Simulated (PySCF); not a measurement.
**NMR shielding calculation of C$_{13}$H$_{10}$O$_{3}$S$_{2}$**

System: C$_{13}$H$_{10}$O$_{3}$S$_{2}$, SMILES CS(=O)(=O)c1ccc2c(c1)Oc1ccccc1S2.
Method: GIAO PBE0/pcSseg-1 NMR shielding, non-relativistic, gas phase (PySCF 2.14.0).

The geometry comes from this level: GFN2-xTB. Figures and captions count atoms from 1; the log counts them from 0 in places.

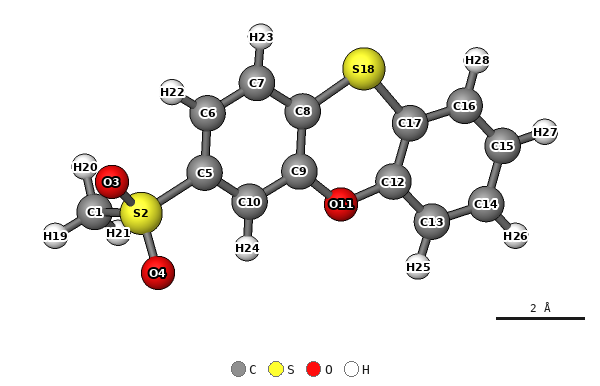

The input geometry (ball-and-stick view, seen at a tilt; atoms are numbered from 1 in the order of the input). Bond lengths as drawn: C–C 1.38 to 1.40 Å, C–H 1.08 Å, C–O 1.36 to 1.37 Å, C–S 1.77 to 1.82 Å and O–S 1.44 Å.

## Input
```
{"job": {"kind": "nmr", "xc": "PBE0", "basis": "pcSseg-1", "pop": false}, "charge": 0, "multiplicity": 1}
C      4.483831     1.067193    -0.983911
S      4.040379     0.357416     0.630834
O      4.948851    -0.719961     0.911678
O      3.940623     1.431532     1.579741
C      2.404344    -0.326768     0.356300
C      2.264748    -1.648857    -0.015543
C      0.993208    -2.154118    -0.217291
C     -0.126366    -1.345914    -0.050909
C      0.023855    -0.010093     0.327692
C      1.306352     0.490167     0.529198
O     -0.984614     0.881436     0.523439
C     -2.304224     0.529319     0.414598
C     -3.208219     1.546474     0.698615
C     -4.569824     1.324014     0.616938
C     -5.044608     0.076630     0.250558
C     -4.152193    -0.941844    -0.030449
C     -2.783885    -0.723392     0.049260
S     -1.707135    -2.083933    -0.332645
H      5.472440     1.500076    -0.890229
H      4.485160     0.267792    -1.713217
H      3.756156     1.829982    -1.227806
H      3.141837    -2.265577    -0.121440
H      0.846649    -3.184353    -0.502831
H      1.432558     1.513124     0.844123
H     -2.808122     2.506624     0.982330
H     -5.254578     2.126728     0.839533
H     -6.105125    -0.106482     0.182779
H     -4.504638    -1.920800    -0.316954
```

The first line tells a small driver script what to run in PySCF; the rest is the geometry in Å.

Hardware: 1 CPU thread, shared host.

Launched with:
```bash
OMP_NUM_THREADS=1 python <driver script> task.json out
```

## Log
```
start: PBE on a coarse grid of 25621 points
cycle   1  E = -1521.4879681088  dE =  3.819e+00  |g| = 1.467e+00  |ddm| = 6.164e+00
cycle   2  E = -1519.5353465408  dE =  1.953e+00  |g| = 3.426e+00  |ddm| = 6.628e+00
cycle   3  E = -1521.8228169006  dE = -2.287e+00  |g| = 5.557e-01  |ddm| = 5.821e+00
cycle   4  E = -1521.8876685694  dE = -6.485e-02  |g| = 2.402e-01  |ddm| = 9.645e-01
cycle   5  E = -1521.8956397601  dE = -7.971e-03  |g| = 1.521e-01  |ddm| = 4.142e-01
cycle   6  E = -1521.9022898958  dE = -6.650e-03  |g| = 4.138e-02  |ddm| = 2.173e-01
cycle   7  E = -1521.9026708652  dE = -3.810e-04  |g| = 1.374e-02  |ddm| = 5.595e-02
cycle   8  E = -1521.9027086765  dE = -3.781e-05  |g| = 6.962e-03  |ddm| = 1.985e-02
final grid: 233701 points
cycle   9  E = -1522.1676940702  dE = -1.128e-02  |g| = 9.545e-02  |ddm| = 5.880e-01
cycle  10  E = -1522.1641103784  dE =  3.584e-03  |g| = 1.662e-01  |ddm| = 2.714e-01
cycle  11  E = -1522.1695859646  dE = -5.476e-03  |g| = 1.662e-02  |ddm| = 1.846e-01
cycle  12  E = -1522.1696408074  dE = -5.484e-05  |g| = 7.393e-03  |ddm| = 2.664e-02
cycle  13  E = -1522.1696550708  dE = -1.426e-05  |g| = 2.146e-03  |ddm| = 1.074e-02
cycle  14  E = -1522.1696597422  dE = -4.671e-06  |g| = 7.169e-04  |ddm| = 2.827e-03
cycle  15  E = -1522.1696589935  dE =  7.487e-07  |g| = 2.163e-04  |ddm| = 1.081e-03
cycle  16  E = -1522.1696592941  dE = -3.005e-07  |g| = 7.517e-05  |ddm| = 3.435e-04
converged SCF energy = -1522.1696592941

GIAO shielding tensors (ppm)
atom      isotropic    diamagn.    paramagn.     s11        s22        s33       span
  0 C      135.505     254.426    -118.921    109.550    112.385    184.579     75.028
  1 S      215.322    1048.729    -833.407     52.412    201.335    392.218    339.805
  2 O      136.451     394.165    -257.714     79.052    136.400    193.901    114.848
  3 O      133.247     403.536    -270.290     75.657    133.954    190.129    114.472
  4 C       38.486     277.193    -238.707    -30.643     19.074    127.026    157.668
  5 C       59.591     253.961    -194.369    -35.572     35.709    178.638    214.210
  6 C       56.054     252.721    -196.667    -39.506     44.299    163.369    202.875
  7 C       56.152     266.073    -209.921    -14.993     32.071    151.376    166.368
  8 C       32.275     252.581    -220.306    -49.433     33.017    113.241    162.674
  9 C       64.459     256.846    -192.387    -12.126     40.012    165.492    177.618
 10 O      175.368     405.097    -229.730    112.232    144.796    269.075    156.843
 11 C       33.005     243.893    -210.888    -53.126     37.925    114.216    167.342
 12 C       62.480     251.786    -189.306    -24.273     47.841    163.872    188.145
 13 C       53.552     254.048    -200.496    -50.970     37.758    173.868    224.837
 14 C       57.094     254.627    -197.533    -48.677     43.421    176.539    225.215
 15 C       56.052     246.239    -190.187    -43.396     46.323    165.228    208.624
 16 C       65.220     265.935    -200.715     -9.635     54.350    150.945    160.580
 17 S      457.719    1057.742    -600.023    240.277    524.429    608.453    368.176
 18 H       28.791      22.600       6.191     25.779     26.551     34.043      8.264
 19 H       29.369      30.405      -1.037     26.257     28.293     33.556      7.299
 20 H       29.299      32.963      -3.664     25.815     28.831     33.251      7.436
 21 H       24.246      34.488     -10.243     20.316     23.981     28.440      8.124
 22 H       24.598      32.616      -8.018     20.323     24.295     29.177      8.854
 23 H       24.421      37.558     -13.137     19.902     23.053     30.307     10.406
 24 H       24.729      33.053      -8.325     21.053     24.389     28.745      7.693
 25 H       24.519      27.779      -3.259     21.501     25.302     26.755      5.254
 26 H       24.600      26.405      -1.805     21.591     25.536     26.672      5.081
 27 H       24.718      30.793      -6.075     20.800     23.814     29.540      8.740
```

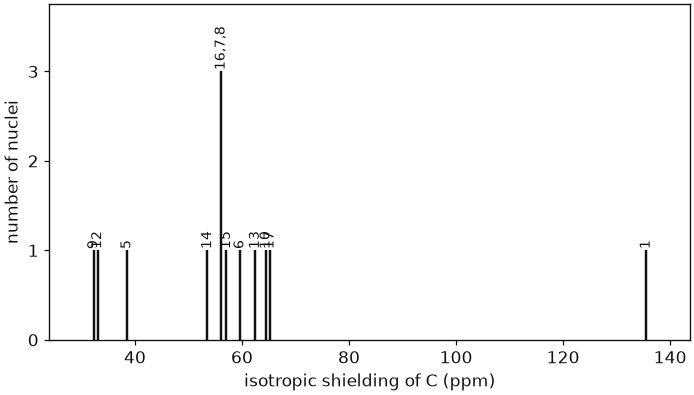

Isotropic shieldings of the carbon nuclei in this fixed geometry, labelled by atom number; shielding grows to the right, so chemical shift grows to the left. The least shielded is C9 (32.3 ppm), the most shielded C1 (135.5 ppm).

## Summary

```tsv
quantity	value
outcome	converged
total energy	−1522.169659 hartree
HOMO	−6.16 eV
LUMO	−1.56 eV
dipole moment	5.41 D
isotropic shielding, C	32.3 to 135.5 ppm
isotropic shielding, S	215.3 to 457.7 ppm
isotropic shielding, O	133.2 to 175.4 ppm
isotropic shielding, H	24.2 to 29.4 ppm
wall time	73 s
peak memory	0.81 GiB
```

Hardware: one thread of Arm Neoverse V1. The machine was shared with other jobs.
